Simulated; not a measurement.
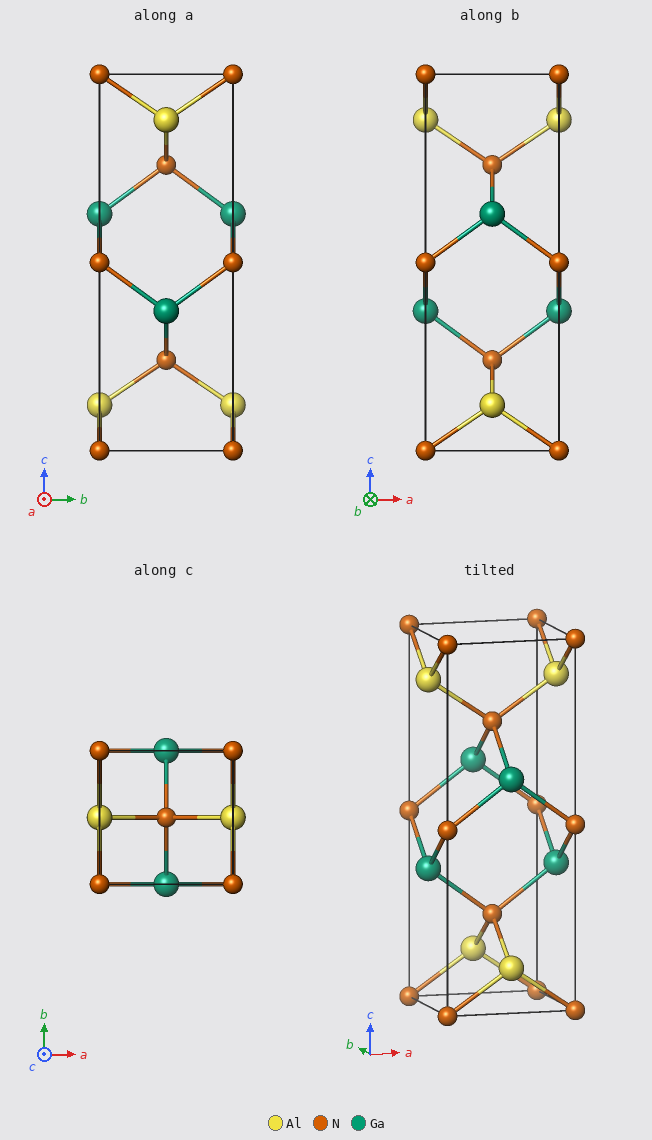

This ball-and-stick model is shown along the a axis, along the b axis, along the c axis and slightly off an axis. The frame is the conventional unit cell; atoms at its boundary are shown with their periodic copies.

Lattice parameters: a = 3.138 Å, b = 3.138 Å, c = 8.851 Å, α = 90.00°, β = 90.00°, γ = 90.00°.

Question: Turn the picture into a table of Wyckoff sites, with free fractional coordinates to two decimals.

Answer: Space group P-4m2 (No. 115).
| atom | site | x | y | z |
| --- | --- | --- | --- | --- |
| Al | 2g | 0.00 | 0.50 | 0.88 |
| N | 1a | 0.00 | 0.00 | 0.00 |
| N | 2f | 0.50 | 0.50 | 0.24 |
| Ga | 2g | 0.00 | 0.50 | 0.37 |
| N | 1d | 0.00 | 0.00 | 0.50 |

The structure was taken from a structure type filled with these elements by a generator (whether the compound takes this form wasn't checked). Earlier steps of the study may have refined or changed the cell and positions. It went into a calculation with the program.
